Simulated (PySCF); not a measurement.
**H3NO (hydroxylamine) at BCCD(T)/STO-6G**

What is the energy change on altering one bond length of H3NO (hydroxylamine) at BCCD(T)/STO-6G? 

The results are computed with PySCF 2.14.0.

10 further runs of the same task are left out: 2 that didn't finish, 8 set aside as unsound or not needed.

### Step 1. Starting point

The species is H3NO (5 atoms), meant as a singlet with charge 0. As SMILES, `NO`. The coordinates come from a GFN2-xTB relaxation. This is one conformer, not always the lowest.

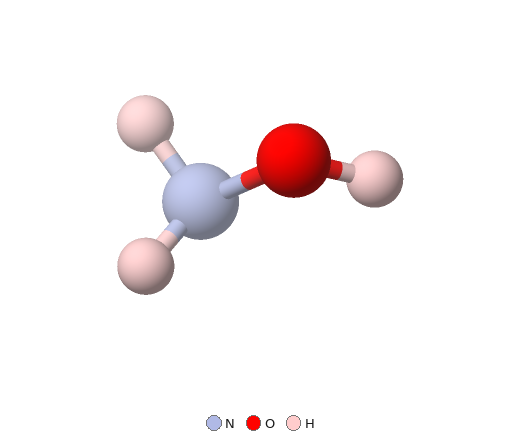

The structure, seen from a chosen angle (nitrogen light blue, oxygen red, hydrogen pink).

### Step 2. A single-point energy at BCCD(T)/STO-6G

The input, calc.py:

```python
from pyscf import gto, scf, cc
from pyscf.cc.bccd import bccd_kernel_

mol = gto.Mole()
mol.atom = '''
N     -0.178910    -0.366440    -0.312920
O      0.371730     0.674250     0.501760
H     -0.161770    -1.206140     0.265260
H     -1.156690    -0.114310    -0.454620
H      1.125640     1.012630     0.000530
'''
mol.verbose = 3
mol.basis = 'sto-6g'
mol.max_memory = 1860
mol.build()

myscf = scf.RHF(mol)
myscf.conv_tol = 1e-10
myscf.kernel()
if not myscf.converged:
    myscf = myscf.newton().run(myscf.mo_coeff, myscf.mo_occ)

mycc = cc.CCSD(myscf, frozen=2).run()
mycc = bccd_kernel_(mycc, diis=True)
e_t = mycc.ccsd_t()
e_final = mycc.e_tot + e_t
print('E(%s) = %.9f' % ('BCCD(T)', e_final))
```

Run with:

```sh
$ OMP_NUM_THREADS=1 python calc.py
```

The log of the run:

```text
converged SCF energy = -130.502322684666
E(CCSD) = -130.6149315954939  E_corr = -0.1126089108282852
BCCD loop starts.

******** <class 'pyscf.cc.ccsd.CCSD'> ********
CC2 = 0
CCSD nocc = 7, nmo = 11
frozen orbitals 2
max_cycle = 50
direct = 0
conv_tol = 1e-07
conv_tol_normt = 1e-05
diis_space = 6
diis_start_cycle = 0
diis_start_energy_diff = 1e+09
Init E_corr(CCSD) = -0.112521494374482
cycle = 1  E_corr(CCSD) = -0.113787037385639  dE = -0.00126554301  norm(t1,t2) = 0.0176733
cycle = 2  E_corr(CCSD) = -0.113600293466782  dE = 0.000186743919  norm(t1,t2) = 0.00462243
cycle = 3  E_corr(CCSD) = -0.11348731494868  dE = 0.000112978518  norm(t1,t2) = 0.0021421
cycle = 4  E_corr(CCSD) = -0.113445154313782  dE = 4.21606349e-05  norm(t1,t2) = 0.000477755
cycle = 5  E_corr(CCSD) = -0.113431611730462  dE = 1.35425833e-05  norm(t1,t2) = 0.000156256
cycle = 6  E_corr(CCSD) = -0.113428591692912  dE = 3.02003755e-06  norm(t1,t2) = 3.81994e-05
cycle = 7  E_corr(CCSD) = -0.1134275874453  dE = 1.00424761e-06  norm(t1,t2) = 1.5075e-05
cycle = 8  E_corr(CCSD) = -0.113427552431275  dE = 3.50140256e-08  norm(t1,t2) = 4.19927e-06
CCSD converged
E(CCSD) = -130.6148781767398  E_corr = -0.1134275524312748
BCC iter:    0  E:    -130.614878176740  dE:    5.342e-05  |t1|:    1.884e-03

******** <class 'pyscf.cc.ccsd.CCSD'> ********
CC2 = 0
CCSD nocc = 7, nmo = 11
frozen orbitals 2
max_cycle = 50
direct = 0
conv_tol = 1e-07
conv_tol_normt = 1e-05
diis_space = 6
diis_start_cycle = 0
diis_start_energy_diff = 1e+09
Init E_corr(CCSD) = -0.113383180000444
cycle = 1  E_corr(CCSD) = -0.113315074151482  dE = 6.8105849e-05  norm(t1,t2) = 0.00174521
cycle = 2  E_corr(CCSD) = -0.113330098225896  dE = -1.50240744e-05  norm(t1,t2) = 0.000282627
cycle = 3  E_corr(CCSD) = -0.113337607831406  dE = -7.50960551e-06  norm(t1,t2) = 7.52012e-05
cycle = 4  E_corr(CCSD) = -0.113339845559044  dE = -2.23772764e-06  norm(t1,t2) = 1.55777e-05
cycle = 5  E_corr(CCSD) = -0.11334050107022  dE = -6.55511176e-07  norm(t1,t2) = 6.42144e-06
cycle = 6  E_corr(CCSD) = -0.113340493274553  dE = 7.79566675e-09  norm(t1,t2) = 1.65941e-06
CCSD converged
E(CCSD) = -130.6148808052575  E_corr = -0.113340493274553
BCC iter:    1  E:    -130.614880805258  dE:   -2.629e-06  |t1|:    2.049e-04

******** <class 'pyscf.cc.ccsd.CCSD'> ********
CC2 = 0
CCSD nocc = 7, nmo = 11
frozen orbitals 2
max_cycle = 50
direct = 0
conv_tol = 1e-07
conv_tol_normt = 1e-05
diis_space = 6
diis_start_cycle = 0
diis_start_energy_diff = 1e+09
Init E_corr(CCSD) = -0.113343498285045
cycle = 1  E_corr(CCSD) = -0.113349653438667  dE = -6.15515362e-06  norm(t1,t2) = 0.000179405
cycle = 2  E_corr(CCSD) = -0.11334819339882  dE = 1.46003985e-06  norm(t1,t2) = 2.57678e-05
cycle = 3  E_corr(CCSD) = -0.113347581951512  dE = 6.11447308e-07  norm(t1,t2) = 7.27694e-06
cycle = 4  E_corr(CCSD) = -0.113347388294863  dE = 1.93656649e-07  norm(t1,t2) = 1.83888e-06
cycle = 5  E_corr(CCSD) = -0.113347337798319  dE = 5.04965448e-08  norm(t1,t2) = 7.98121e-07
CCSD converged
E(CCSD) = -130.6148804344995  E_corr = -0.1133473377983186
BCC iter:    2  E:    -130.614880434499  dE:    3.708e-07  |t1|:    8.362e-06
CCSD(T) correction = -0.000641160155706954
E(BCCD(T)) = -130.615521595
```

It took 1.1 s on 1 thread of Arm Neoverse V1, shared host; peak memory 0.1 GiB.

### Step 3. The distorted shape at the same level

The input, input.py:

```python
from pyscf import gto, scf, cc
from pyscf.cc.bccd import bccd_kernel_

system = gto.M(
    atom='''
N     -1.535959    -0.975529     0.589301
O     -0.985319     0.065161     1.403981
H     -1.518819    -1.815229     1.167481
H     -2.513739    -0.723399     0.447601
H      1.125640     1.012630     0.000530
''',
    charge=0,
    basis='sto-6g',
    max_memory=1860,
    verbose=4,
)

mf = scf.RHF(system)
mf.conv_tol = 1e-10
mf.kernel()
if not mf.converged:
    mf = mf.newton().run(mf.mo_coeff, mf.mo_occ)

mycc = cc.CCSD(mf, frozen=2).run()
mycc = bccd_kernel_(mycc, diis=True)
e_t = mycc.ccsd_t()
energy = mycc.e_tot + e_t
print('E = %.10f Eh' % energy)
```

Run with:

```sh
$ OMP_NUM_THREADS=1 python input.py
```

The log of the run:

```text
PySCF version 2.14.0

[INPUT] num. atoms = 5
[INPUT] num. electrons = 18
[INPUT] charge = 0
[INPUT] spin (= nelec alpha-beta = 2S) = 0
[INPUT] symmetry False subgroup None
[INPUT] Mole.unit = angstrom
[INPUT] Symbol           X                Y                Z      unit          X                Y                Z       unit  Magmom
[INPUT]  1 N     -1.535959000000  -0.975529000000   0.589301000000 AA   -2.902541848561  -1.843482636571   1.113617494932 Bohr   0.0
[INPUT]  2 O     -0.985319000000   0.065161000000   1.403981000000 AA   -1.861983055330   0.123136444003   2.653139574093 Bohr   0.0
[INPUT]  3 H     -1.518819000000  -1.815229000000   1.167481000000 AA   -2.870151942786  -3.430285663368   2.206219345633 Bohr   0.0
[INPUT]  4 H     -2.513739000000  -0.723399000000   0.447601000000 AA   -4.750278258638  -1.367025988784   0.845843303081 Bohr   0.0
[INPUT]  5 H      1.125640000000   1.012630000000   0.000530000000 AA    2.127151314855   1.913593365518   0.001001554846 Bohr   0.0

nuclear repulsion = 35.5102162814038
number of shells = 9
number of NR pGTOs = 78
number of NR cGTOs = 13
basis = sto-6g
ecp = {}

******** <class 'pyscf.scf.hf.RHF'> ********
method = RHF
initial guess = minao
damping factor = 0
level_shift factor = 0
DIIS = <class 'pyscf.scf.diis.CDIIS'>
diis_start_cycle = 1
diis_space = 8
diis_damp = 0
SCF conv_tol = 1e-10
SCF conv_tol_grad = None
SCF max_cycles = 50
direct_scf = True
direct_scf_tol = 1e-13
Set gradient conv threshold to 1e-05
Initial guess from minao.
init E= -129.966463103324
  HOMO = -0.183061814325675  LUMO = -0.116146387912611  gap/eV = 1.82086
[... 27 lines left out ...]
converged SCF energy = -130.130038099464
[... 12 lines left out ...]
Init t2, MP2 energy = -130.4162170241  E_corr(MP2) -0.286178924636416
[... 18 lines left out ...]
CCSD converged
[... 31 lines left out ...]
CCSD converged
[... 27 lines left out ...]
CCSD converged
[... 25 lines left out ...]
CCSD converged
[... 3 lines left out ...]
******** <class 'pyscf.cc.ccsd.CCSD'> ********
CC2 = 0
CCSD nocc = 7, nmo = 11
frozen orbitals 2
max_cycle = 50
direct = 0
conv_tol = 1e-07
conv_tol_normt = 1e-05
diis_space = 6
diis_start_cycle = 0
diis_start_energy_diff = 1e+09
Init E_corr(CCSD) = -0.358937433410799
cycle = 1  E_corr(CCSD) = -0.358937567914996  dE = -1.34504197e-07  norm(t1,t2) = 0.00208823
cycle = 2  E_corr(CCSD) = -0.358984249283545  dE = -4.66813685e-05  norm(t1,t2) = 0.00342973
cycle = 3  E_corr(CCSD) = -0.358939975133203  dE = 4.42741503e-05  norm(t1,t2) = 0.00585398
cycle = 4  E_corr(CCSD) = -0.358946471568564  dE = -6.49643536e-06  norm(t1,t2) = 4.27194e-05
cycle = 5  E_corr(CCSD) = -0.358945266442456  dE = 1.20512611e-06  norm(t1,t2) = 1.00907e-05
cycle = 6  E_corr(CCSD) = -0.358945009364441  dE = 2.57078015e-07  norm(t1,t2) = 3.20443e-06
cycle = 7  E_corr(CCSD) = -0.358945134614366  dE = -1.25249925e-07  norm(t1,t2) = 1.3672e-06
cycle = 8  E_corr(CCSD) = -0.358945039754488  dE = 9.48598784e-08  norm(t1,t2) = 1.03863e-06
CCSD converged
E(CCSD) = -130.4847974304917  E_corr = -0.3589450397544879
BCC iter:    3  E:    -130.484797430492  dE:   -1.863e-06  |t1|:    2.855e-05

******** <class 'pyscf.cc.ccsd.CCSD'> ********
CC2 = 0
CCSD nocc = 7, nmo = 11
frozen orbitals 2
max_cycle = 50
direct = 0
conv_tol = 1e-07
conv_tol_normt = 1e-05
diis_space = 6
diis_start_cycle = 0
diis_start_energy_diff = 1e+09
Init E_corr(CCSD) = -0.358944773458366
cycle = 1  E_corr(CCSD) = -0.358944083056768  dE = 6.90401598e-07  norm(t1,t2) = 3.37522e-05
cycle = 2  E_corr(CCSD) = -0.358944610719016  dE = -5.27662248e-07  norm(t1,t2) = 2.82141e-05
cycle = 3  E_corr(CCSD) = -0.358944704879673  dE = -9.41606571e-08  norm(t1,t2) = 4.66673e-05
cycle = 4  E_corr(CCSD) = -0.358944462975789  dE = 2.41903884e-07  norm(t1,t2) = 1.92753e-06
cycle = 5  E_corr(CCSD) = -0.358944519324296  dE = -5.63485064e-08  norm(t1,t2) = 8.32082e-07
CCSD converged
E(CCSD) = -130.4847974920292  E_corr = -0.3589445193242958
BCC iter:    4  E:    -130.484797492029  dE:   -6.154e-08  |t1|:    4.693e-06
CCSD(T) correction = -0.0100861282608901
E = -130.4948836203 Eh
```

It took 1.6 s on 1 thread of Arm Neoverse V1, shared host; peak memory 0.1 GiB.

### Step 4. Summary of results

At BCCD(T)/STO-6G, 2 core orbitals frozen:

| quantity | value |
| --- | --- |
| first shape: total energy | -130.61552 Eh |
| first shape: correlation energy (2 core orbitals frozen) | -113.2 mEh |
| first shape: (T) correction | -0.64 mEh |
| distorted shape: total energy | -130.49488 Eh |
| distorted shape: correlation energy (2 core orbitals frozen) | -364.8 mEh |
| distorted shape: (T) correction | -10.09 mEh |
| energy change with the O2–H5 bond stretched from 0.966 to 2.706 Å | 3.283 eV |

In words: With the O2–H5 bond stretched from 0.966 to 2.706 Å the energy rises by 3.28 eV (317 kJ/mol). The first shape isn't relaxed at this level, so the change isn't measured from a minimum. A restricted reference can't describe the breaking bond well at this length. The minimal basis adds a large error of its own. The triples (first shape) make up 0.6 % of the correlation energy. The triples (distorted shape) make up 2.8 % of the correlation energy.
